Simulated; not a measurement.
# Run report: CF$_{3}$, geometry relaxation

System: CF$_{3}$, multiplicity 2.
Method: r2SCAN/def2-SVP, UKS.

Figures and captions count atoms from 1; the log counts them from 0 in places.

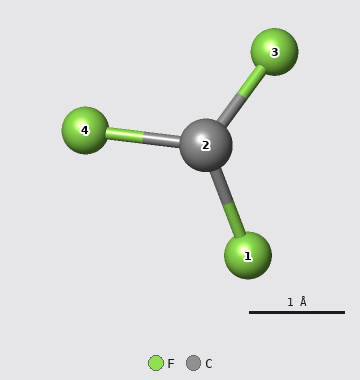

*The input geometry (ball-and-stick view, seen on its broad side; atoms are numbered from 1 in the order of the input).*

Bond lengths as drawn: C–F 1.33 Å.

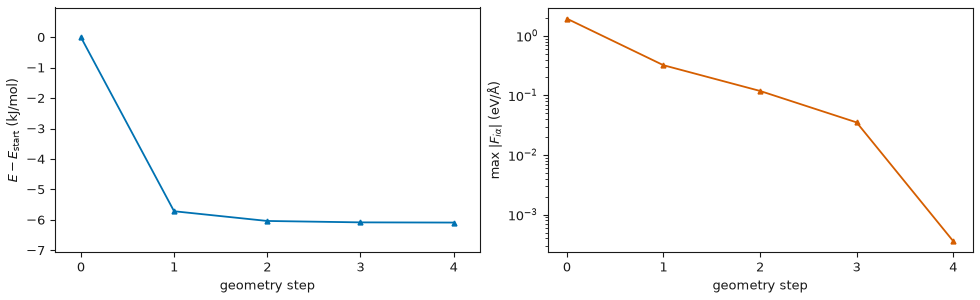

*Progress of the relaxation, step by step (the first geometry is step 0 here and step 1 in the log).*

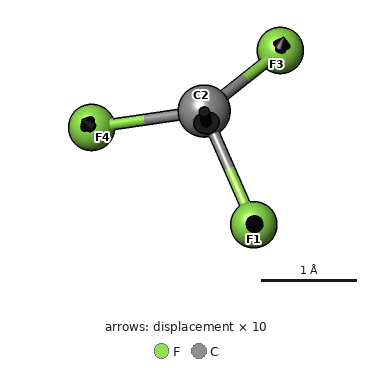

*The starting structure with the displacements as black arrows, magnified 10 times (ball-and-stick view, seen at a tilt). The two geometries are laid on each other by the best rigid fit.*

C2 moves most after the best rigid fit: 0.048 Å. Largest moves by element: C 0.048 Å, F 0.018 Å. Among the contacts that change: C2–F3 1.331 → 1.319 Å. Among the angles that change: F1–C2–F3 108.5° → 111.2°. Over 4 geometry steps the energy falls by 6.09 kJ/mol. Largest force component: 1.9 eV/Å at the start, 0.00036 eV/Å at the end. (Atoms are counted from 1 in the order of the input.)

The input and output of the run follow.

**The input**
```yaml
crystal:
  periodic: [false, false, false]
  atoms:
    - {symbol: F, position_ang: [-0.668650, -0.329700, 1.079190]}
    - {symbol: C, position_ang: [0.019500, 0.056360, 0.006820]}
    - {symbol: F, position_ang: [1.047350, -0.773770, -0.157470]}
    - {symbol: F, position_ang: [-0.772570, -0.035090, -1.059420]}
basis:
  gaussian:
    orbitals: def2-SVP
magnetization:
  spin_polarized: true
  initial_magnetization: 1
hamiltonian:
  xc: {name: r2SCAN}
relax: {}
```

Command:
```bash
dft run input.yaml --threads 1 --pin off --max-ram 3480MiB --events-out events.jsonl --progress --plain --runs-dir runs
```

**What the program printed**
```
The last accepted step is kept in runs//last_step.txt (removed where the run ends without a failure and the disk answers)
Functional definition: r2SCAN
  name "r2SCAN"
  parameter k0 = 0.174
  parameter k1 = 0.065
  parameter a1 = 4.9479
  exchange = r2scan_x(k0 = k0, k1 = k1, a1 = a1)
  correlation = r2scan_c
602 factors; their error is unknown
mean field evaluation 1: about -9173.2612 eV, gradient 2.2e1 eV
mean field evaluation 2: about -9171.3045 eV, gradient 3.3e1 eV
mean field evaluation 4: about -9174.6191 eV, gradient 5.7e-1 eV
mean field evaluation 8: about -9174.5814 eV, gradient 8.1e-2 eV
mean field evaluation 16: about -9174.5814 eV, gradient 2.4e-5 eV
mean field -9174.58141746 eV, -337.1596483369 hartree, gradient 2.4e-5 eV, S^2 0.752325; 0 other end points of the search recorded, 0 dependent functions left out
the calculation of the forces begins
reference -9174.58142079 eV, -337.1596484595 hartree; 17, 16 occupied and 39, 40 virtual orbitals, 602 factors
relax step   1: F+E_penalty+E_count = -9174.58141746 eV  Δ(F+E_penalty+E_count) = +0.000e0 eV  max|allowed force component| = 1.940e0 eV/Å  Δτ_max = 0.0000 Å  (27 SCF iters, accepted)
these checks for a lower state are left out or cut short: starts, cluster_reference, orbital_swaps, neighbouring_geometries, increment
602 factors; their error is unknown
mean field -9174.64067392 eV, -337.1618259717 hartree, gradient 2.4e-5 eV, S^2 0.752291; 0 other end points of the search recorded, 0 dependent functions left out
the calculation of the forces begins
reference -9174.64067724 eV, -337.1618260938 hartree; 17, 16 occupied and 39, 40 virtual orbitals, 602 factors
relax step   2: F+E_penalty+E_count = -9174.64067392 eV  Δ(F+E_penalty+E_count) = -5.926e-2 eV  max|allowed force component| = 3.209e-1 eV/Å  Δτ_max = 0.0500 Å  (29 SCF iters, accepted)
these checks for a lower state are left out or cut short: starts, cluster_reference, orbital_swaps, neighbouring_geometries, increment
602 factors; their error is unknown
mean field evaluation 32: about -9174.6440 eV, gradient 2.7e-5 eV
mean field -9174.64398279 eV, -337.1619475706 hartree, gradient 2.7e-5 eV, S^2 0.752272; 0 other end points of the search recorded, 0 dependent functions left out
the calculation of the forces begins
reference -9174.64398613 eV, -337.1619476930 hartree; 17, 16 occupied and 39, 40 virtual orbitals, 602 factors
relax step   3: F+E_penalty+E_count = -9174.64398279 eV  Δ(F+E_penalty+E_count) = -3.309e-3 eV  max|allowed force component| = 1.188e-1 eV/Å  Δτ_max = 0.0050 Å  (30 SCF iters, accepted)
these checks for a lower state are left out or cut short: starts, cluster_reference, orbital_swaps, neighbouring_geometries, increment
602 factors; their error is unknown
mean field -9174.64446294 eV, -337.1619652156 hartree, gradient 2.6e-5 eV, S^2 0.752257; 0 other end points of the search recorded, 0 dependent functions left out
the calculation of the forces begins
reference -9174.64446628 eV, -337.1619653384 hartree; 17, 16 occupied and 39, 40 virtual orbitals, 602 factors
relax step   4: F+E_penalty+E_count = -9174.64446294 eV  Δ(F+E_penalty+E_count) = -4.801e-4 eV  max|allowed force component| = 3.527e-2 eV/Å  Δτ_max = 0.0035 Å  (31 SCF iters, accepted)
these checks for a lower state are left out or cut short: starts, cluster_reference, orbital_swaps, neighbouring_geometries, increment
602 factors; their error is unknown
mean field -9174.64452735 eV, -337.1619675828 hartree, gradient 8.9e-6 eV, S^2 0.752259; 0 other end points of the search recorded, 0 dependent functions left out
the calculation of the forces begins
reference -9174.64453069 eV, -337.1619677055 hartree; 17, 16 occupied and 39, 40 virtual orbitals, 602 factors
relax step   5: F+E_penalty+E_count = -9174.64452735 eV  Δ(F+E_penalty+E_count) = -6.442e-5 eV  max|allowed force component| = 3.597e-4 eV/Å  Δτ_max = 0.0010 Å  (24 SCF iters, accepted)
602 factors; their error is unknown
mean field evaluation 64: about -9174.6445 eV, gradient 1.9e-5 eV
mean field -9174.64452735 eV, -337.1619675828 hartree, gradient 8.9e-6 eV, S^2 0.752259; 1 other end points of the search recorded, 0 dependent functions left out
the calculation of the forces begins
reference -9174.64453069 eV, -337.1619677055 hartree; 17, 16 occupied and 39, 40 virtual orbitals, 602 factors
Total energy: -9174.64453069 eV, -337.1619677055 hartree
Atom 0 at    -0.667346    -0.314334     1.089126 Å, force     0.000057     0.000116     0.000007 eV/Å
Atom 1 at     0.003930     0.011350     0.001377 Å, force    -0.000097    -0.000360    -0.000005 eV/Å
Atom 2 at     1.061051    -0.761613    -0.156468 Å, force     0.000030     0.000123     0.000027 eV/Å
Atom 3 at    -0.772005    -0.017603    -1.064915 Å, force     0.000010     0.000121    -0.000029 eV/Å
Dipole moment:     0.017309     0.050030     0.006053 e Å
```

**Trajectory as extended XYZ (Å, eV, eV/Å), 5 frames, from step=1 to step=5**
```
4
Properties=species:S:1:pos:R:3:forces:R:3 step=1 energy=-9174.58142
F    -0.6686   -0.3297    1.0792    0.2906   0.6403  -0.0620
C     0.0195    0.0564    0.0068   -0.6710  -1.9396  -0.2346
F     1.0474   -0.7738   -0.1575    0.0768   0.6956   0.0920
F    -0.7726   -0.0351   -1.0594    0.3036   0.6036   0.2046
4
Properties=species:S:1:pos:R:3:forces:R:3 step=2 energy=-9174.64067
F    -0.6704   -0.3134    1.0960    0.1658   0.0248  -0.3145
C     0.0033    0.0094    0.0011   -0.0406  -0.1167  -0.0145
F     1.0684   -0.7633   -0.1571   -0.3209   0.1507   0.0363
F    -0.7757   -0.0149   -1.0710    0.1957  -0.0588   0.2927
4
Properties=species:S:1:pos:R:3:forces:R:3 step=3 energy=-9174.64398
F    -0.6685   -0.3144    1.0914    0.0686   0.0241  -0.1188
C     0.0041    0.0117    0.0014   -0.0306  -0.0885  -0.0107
F     1.0634   -0.7625   -0.1567   -0.1180   0.0724   0.0157
F    -0.7734   -0.0170   -1.0670    0.0800  -0.0080   0.1139
4
Properties=species:S:1:pos:R:3:forces:R:3 step=4 energy=-9174.64446
F    -0.6671   -0.3147    1.0882   -0.0127   0.0080   0.0323
C     0.0043    0.0123    0.0015   -0.0068  -0.0199  -0.0022
F     1.0600   -0.7616   -0.1564    0.0353  -0.0044  -0.0023
F    -0.7716   -0.0182   -1.0642   -0.0158   0.0163  -0.0278
4
Properties=species:S:1:pos:R:3:forces:R:3 step=5 energy=-9174.64453
F    -0.6673   -0.3143    1.0891    0.0001   0.0001   0.0000
C     0.0039    0.0114    0.0014   -0.0001  -0.0004   0.0000
F     1.0611   -0.7616   -0.1565    0.0000   0.0001   0.0000
F    -0.7720   -0.0176   -1.0649    0.0000   0.0001   0.0000
```

**Summary**

- outcome: converged
- total energy: −337.161968 hartree
- basis functions: 56
- largest force: 0.000 eV/Å
- ⟨S²⟩: 0.752
- SCF solution under orbital rotations: stable
- dipole moment: 0.26 D
- hardware: 1 thread of Arm Neoverse V1, 24 GiB of memory available, shared host
- wall time: 18 s
- peak memory: 0.14 GiB
